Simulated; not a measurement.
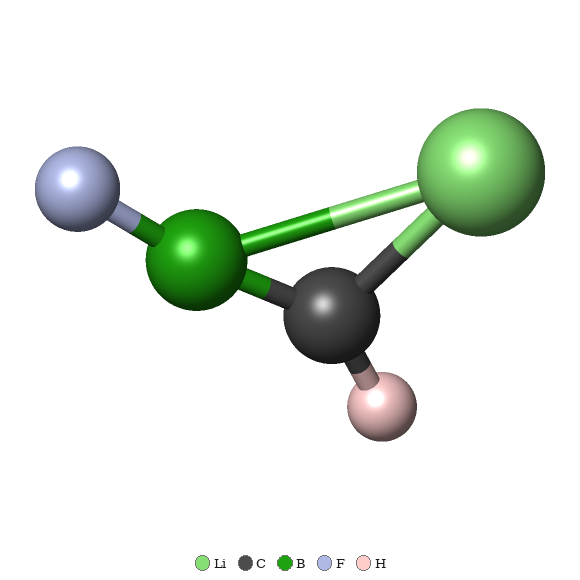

Computed geometry: PBE0-D4/def2-TZVP optimisation. No frequency run is at hand to confirm it as a minimum. Method: RKS PBE0-D4/def2-TZVPP.

Predict the main results.

The species is CHBFLi.
- HOMO energy (Kohn–Sham orbital): −5.17 eV
- LUMO energy (Kohn–Sham orbital): −1.22 eV
- HOMO–LUMO gap: 3.95 eV

Cost: the PBE0-D4/def2-TZVPP run behind this (5 atoms in its input) took 1.2 s (wall time) on 2 threads of Arm Neoverse V1. The host was shared, so the time is rough. The program was a development build.
